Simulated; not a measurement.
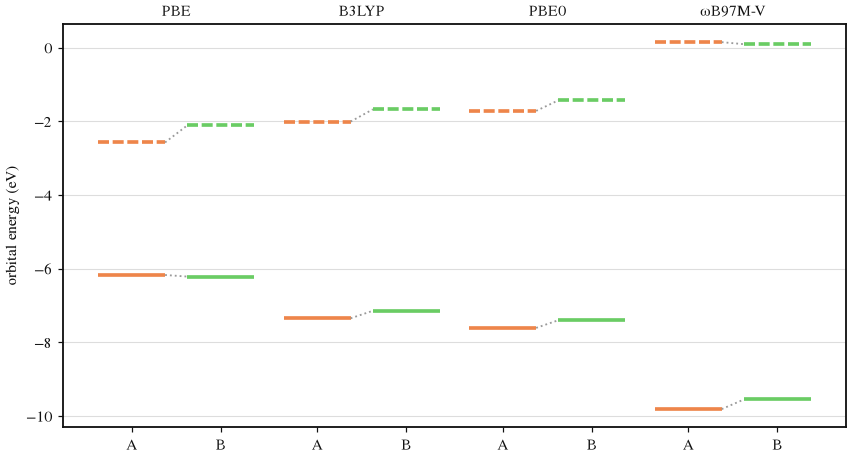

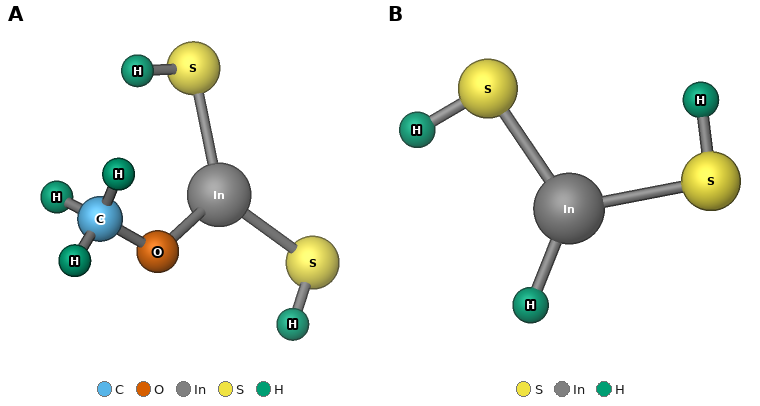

One change: A, CH₅InOS₂ (SMILES C[O][In]([SH])[SH]), becomes B, InH₃S₂ (SMILES [SH][InH][SH]). CH₃O (bound through O) on In is replaced by H. HOMO (solid) and LUMO (dashed) computed in def2-TZVPP at PBE0-D4/def2-TZVP geometries, both minima by their frequencies, gas phase. Empty levels above zero depend strongly on the basis.

### What does the change do to HOMO and LUMO?

PBE: the HOMO falls by 0.04 eV, the LUMO rises by 0.46 eV, and the separation goes from 3.60 to 4.11 eV. B3LYP: the HOMO rises by 0.20 eV, the LUMO rises by 0.33 eV, and the separation goes from 5.34 to 5.47 eV. PBE0: the HOMO rises by 0.21 eV, the LUMO rises by 0.29 eV, and the separation goes from 5.89 to 5.97 eV. ωB97M-V: the HOMO rises by 0.26 eV, the LUMO falls by 0.05 eV, and the separation goes from 9.96 to 9.64 eV.

### Do the functionals agree on the effect?

Not on every direction; the HOMO shift lies between −0.04 and 0.26 eV and the LUMO shift between −0.05 and 0.46 eV, while the separations themselves differ by up to 6.4 eV between functionals.

Known limits of this run: core potentials past krypton; spin-orbit coupling is left out, and with In it can shift these values; one conformer of each flexible molecule.
